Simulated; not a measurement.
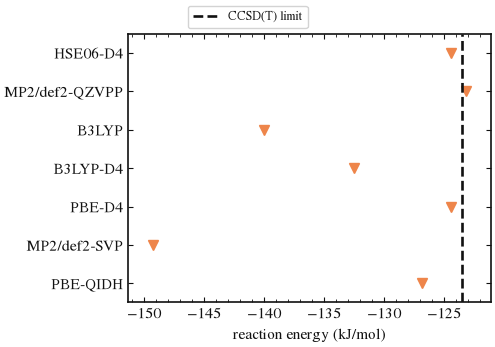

Electronic reaction energy of CH₉B₂NSi (BCB(N)[SiH3]) + H₂O (O) → BH₃O (BO) + CH₈BNSi (CB(N)[SiH3]) (SMILES in brackets) at several levels (functionals in def2-TZVPP unless a basis is named), isolated molecules at PBE0-D4 triple-zeta geometries, minima by their frequencies, no zero-point or thermal terms. The line is frozen-core CCSD(T) at the basis limit (MP2 extrapolated from triple and quadruple zeta, plus CCSD(T) less MP2 in a smaller set). PBE-QIDH holds a correlation term that converges slowly with the basis, so part of the distance to the limit is basis error. No dispersion term is added to B3LYP and PBE-QIDH. The distance of MP2/def2-QZVPP and MP2/def2-SVP to the limit includes basis error. The limit lies 4.2 kJ/mol from CCSD(T)/def2-TZVPP, so the line itself is uncertain by a part of that.

### What range do the values span, the line included?

From −149.2 kJ/mol (MP2/def2-SVP) to −123.2 kJ/mol (MP2/def2-QZVPP).

### What do zero-point energy and temperature add?

Zero-point change 6.5 kJ/mol; at 298.15 K and 1 bar the CCSD(T) limit plus thermal terms gives an enthalpy of reaction of −120.0 and a free energy of −122.6 kJ/mol (harmonic PBE0-D4 modes, ideal gas).

Note: one conformer of each flexible molecule.
